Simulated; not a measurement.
**Two runs on AlNi**

System: AlNi, multiplicity 2.
Method of the first run: UHF/def2-SVP.

Text and figures count atoms from 1; the logs count them from 0 in places.

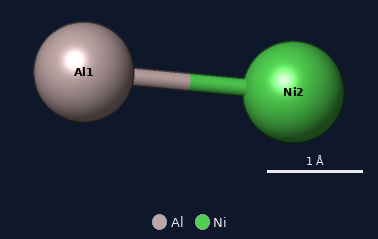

Figure 1. The structure as given in the input (ball-and-stick view, seen at an oblique angle; atoms are numbered from 1 in the order of the input). Sticks mark near contacts.

**Input, the first run**
```yaml
crystal:
  periodic: [false, false, false]
  atoms:
    - { symbol: Al, position_ang: [0.0, 0.0, -0.03785483] }
    - { symbol: Ni, position_ang: [0.0, 0.0, 2.23363483] }
magnetization:
  spin_polarized: true
  initial_magnetization: 1
basis:
  gaussian: { orbitals: def2-SVP }
hamiltonian:
  xc: hf
relax:
  f_tol: 0.002
  max_steps: 150
```

Command:
```bash
dft run input.yaml --threads 2 --pin off --max-ram 5120MiB --backend cpu --events-out ev --progress --plain --runs-dir out
```

Hardware: 2 threads of Oxide Virtual Turin-like (Zen 5), 32 GiB of memory available, shared host.

**Output, shortened to warnings, some set-up lines, iterations and results (the first run)**
```
[...]
mean field evaluation 1: about -47551.6017 eV, gradient 7.2e1 eV
mean field evaluation 2: about -47551.6295 eV, gradient 7.2e1 eV
mean field evaluation 4: about -47562.2301 eV, gradient 4.4e1 eV
mean field evaluation 8: about -47571.3661 eV, gradient 1.6e0 eV
mean field evaluation 16: about -47573.0614 eV, gradient 4.1e0 eV
[... 74 lines ...]
mean field evaluation 2048: about -47577.2031 eV, gradient 6.0e-1 eV
mean field evaluation 2080: about -47573.1180 eV, gradient 2.3e1 eV
mean field evaluation 2112: about -47574.8881 eV, gradient 1.3e0 eV
mean field evaluation 2144: about -47572.1061 eV, gradient 3.1e1 eV
mean field evaluation 2176: about -47574.9320 eV, gradient 2.0e0 eV
mean field -47577.27751495 eV, -1748.4326996374 hartree, gradient 9.3e-10 eV, S^2 1.764731; 17 other end points of the search recorded, 0 dependent functions left out
the calculation of the forces begins
reference -47577.27751495 eV, -1748.4326996374 hartree; 21, 20 occupied and 28, 29 virtual orbitals, 534 factors
Total energy: -47577.27751495 eV, -1748.4326996374 hartree
Atom 0 at    -0.000000    -0.000000    -0.898283 Å, force    -0.000000     0.000000    -0.000106 eV/Å
Atom 1 at     0.000000     0.000000     3.094063 Å, force     0.000000     0.000000     0.000106 eV/Å
Dipole moment:     0.000147    -0.000000     0.120639 e Å
```

The input of the second run differs as follows (lines with − go, lines with + come):
```diff
-  xc: hf
+  xc: pbe
+  dispersion: d4
```

Predict how the results change.

The total energies belong to different models, so their difference says nothing on which is more stable or more accurate. The functional changes from hf to PBE. On the same kind of shared host the second run took about 0.53 times as long.

**Output, shortened to warnings, some set-up lines, iterations and results (the second run)**
```
[...]
mean field evaluation 1: about -47598.5028 eV, gradient 7.7e1 eV
mean field evaluation 2: about -46766.0248 eV, gradient 2.4e2 eV
mean field evaluation 4: about -47352.2519 eV, gradient 2.2e2 eV
mean field evaluation 8: about -47599.9882 eV, gradient 6.1e1 eV
mean field evaluation 16: about -47620.5628 eV, gradient 2.7e0 eV
[... 11 lines ...]
mean field evaluation 288: about -47620.7818 eV, gradient 3.8e-2 eV
mean field evaluation 320: about -47620.7818 eV, gradient 3.1e-2 eV
mean field evaluation 352: about -47620.1132 eV, gradient 1.8e0 eV
mean field evaluation 384: about -47619.6156 eV, gradient 1.9e1 eV
mean field evaluation 416: about -47620.0983 eV, gradient 1.5e-2 eV
mean field -47620.78182584 eV, -1750.0314535742 hartree, gradient 4.2e-6 eV, S^2 0.778596; 8 other end points of the search recorded, 0 dependent functions left out
the calculation of the forces begins
reference -47620.78185474 eV, -1750.0314546363 hartree; 21, 20 occupied and 28, 29 virtual orbitals, 585 factors
Total energy: -47620.83172358 eV, -1750.0332872826 hartree
Atom 0 at     0.000000     0.000000    -0.036332 Å, force     0.000000    -0.000000    -0.000044 eV/Å
Atom 1 at    -0.000000    -0.000000     2.232112 Å, force    -0.000000     0.000000     0.000044 eV/Å
Dipole moment:     0.000000     0.000000     0.151544 e Å
```

**The two runs side by side**

```tsv
quantity	the first run	the second run
outcome	converged	converged
total energy (hartree)	−1748.432700	−1750.033287
⟨S²⟩	1.765	0.779
largest force (eV/Å)	0.000	0.000
basis functions	49	49
wall time (shared host)	37 s	20 s
```

For the first run: ⟨S²⟩ is 1.76 against 0.75 for a pure state: the solution is spin-contaminated.
